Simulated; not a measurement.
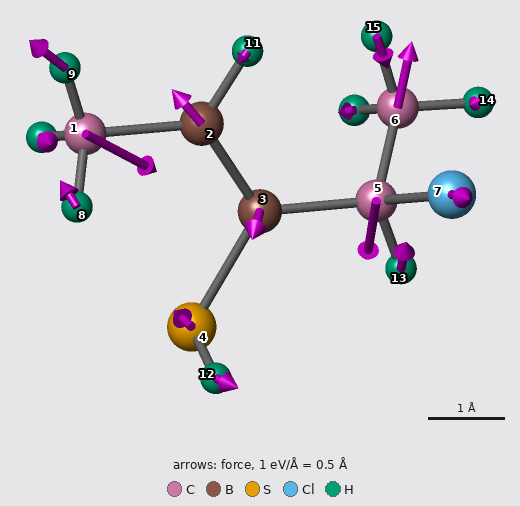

Starting geometry of C3H9B2ClS with the computed forces as purple arrows. Style: ball-and-stick. Shown at a tilt.

The run prepares the start of a later molecular dynamics calculation, from a guessed geometry.

Level of theory: RKS PBE/STO-3G.

Input file:
```yaml
crystal:
  periodic: [false, false, false]
  atoms:
    - { symbol: C, position_ang: [0.4011, -2.587, -0.7044] }
    - { symbol: B, position_ang: [0.3903, -1.2074, 0.138] }
    - { symbol: B, position_ang: [-0.0303, 0.2687, -0.5575] }
    - { symbol: S, position_ang: [-0.4185, 0.3567, -2.3642] }
    - { symbol: C, position_ang: [0.0536, 1.6115, 0.2956] }
    - { symbol: C, position_ang: [-0.9406, 1.6026, 1.4731] }
    - { symbol: Cl, position_ang: [1.7318, 1.8909, 0.9294] }
    - { symbol: H, position_ang: [1.0936, -2.4431, -1.578] }
    - { symbol: H, position_ang: [0.6552, -3.3827, -0.0366] }
    - { symbol: H, position_ang: [-0.6738, -2.7088, -1.0732] }
    - { symbol: H, position_ang: [0.7055, -1.2497, 1.2959] }
    - { symbol: H, position_ang: [0.8615, 0.5381, -2.7491] }
    - { symbol: H, position_ang: [-0.2583, 2.4958, -0.3673] }
    - { symbol: H, position_ang: [-0.9403, 2.5684, 2.0322] }
    - { symbol: H, position_ang: [-0.687, 0.7618, 2.1956] }
    - { symbol: H, position_ang: [-1.9667, 1.4614, 1.1148] }
basis:
  gaussian: { orbitals: STO-3G }
hamiltonian:
  xc: pbe
relax:
  f_tol: 0.02
  max_steps: 40
scf:
  lower_state_search: "off"
```

Run as
```bash
dft run input.yaml --threads 1 --pin off --max-ram 2048MiB --backend cpu --events-out ev --progress --plain --runs-dir out
```

What follows when this structure is relaxed?

It isn't relaxed: the largest force vector, on C1, is 3.05 eV/Å. The final displacements have little in common with the starting forces (cosine between the two patterns 0.08). H8 moves most after the best rigid fit: 2.25 Å. Largest moves by element: H 2.25 Å, S 1.56 Å, C 0.80 Å, B 0.71 Å, Cl 0.42 Å. Among the contacts that change: B3–S4 1.850 → 1.760 Å, C5–Cl7 1.816 → 1.890 Å, C1–H9 1.069 → 1.109 Å, C1–B2 1.616 → 1.580 Å. Bond angles that change, for instance: B3–C5–Cl7 111.4° → 102.6°, B2–C1–H8 107.5° → 115.9°, H8–C1–H9 115.7° → 108.6°. Among other motions, groups turn about B3–S4 by about 90°, B2–B3 by about 85°, C1–B2 by about 55°. The energy falls by 48.5 kcal/mol in 35 accepted moves (37 points after the start). Largest force component: 2.8 eV/Å at the start, 0.018 eV/Å at the end. The line search rejected the trial steps at points 15, 25 of the run, counted from 0.

Limits of the set-up: STO-3G is a minimal basis, so the numbers are rough.

Run time: the PBE/STO-3G relaxation behind this (16 atoms in its input) took 4 min of wall time on one thread (processor not recorded). The program was a development build.
